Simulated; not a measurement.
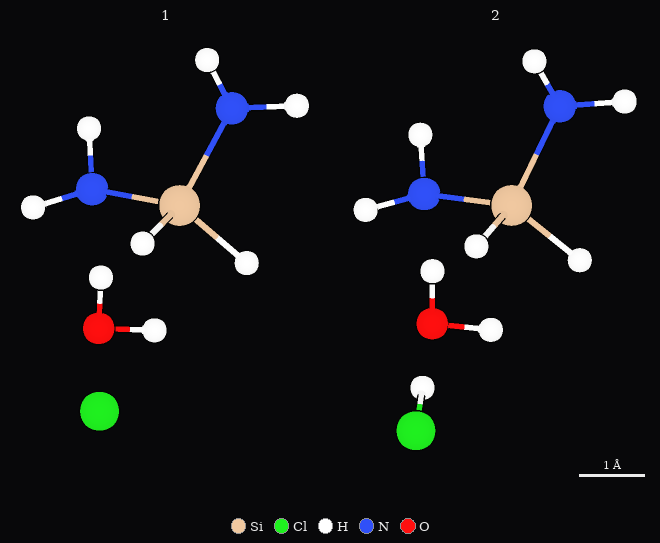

Two geometries of SiN$_{2}$H$_{9}$OCl, drawn at one scale. One is the start of a relaxation, the other its converged end. The picture is a ball-and-stick view, seen from a free direction.

Method: RKS PBE0-D4/def2-mTZVP. (no spin polarisation; force threshold 0.03 eV/Å; at most 50 steps)

Q: Which geometry has the lower energy?

A: Structure 2 is the relaxed one. The run was meant to prepare an end point of a later path (reaction) calculation, from a guessed geometry; whether the relaxed structure still is that end point isn't judged here. An H atom moves most after the best rigid fit: 0.58 Å. Largest moves by element: H 0.58 Å, Cl 0.55 Å, O 0.47 Å, N 0.11 Å, Si 0.11 Å. Near-neighbour distances that change, for instance: Cl–H 1.316 → 1.368 Å, N–Si 1.789 → 1.761 Å, H–O 0.971 → 0.998 Å. The energy falls by 7.19 kcal/mol in 9 accepted moves (10 points after the start). The largest force component goes from 0.73 to 0.025 eV/Å. The line search rejected the trial step at point 4 of the run, counted from 0. Cost: 45 s on 4 threads of Arm Neoverse N1, with other jobs on the host, peak memory 0.33 GiB.
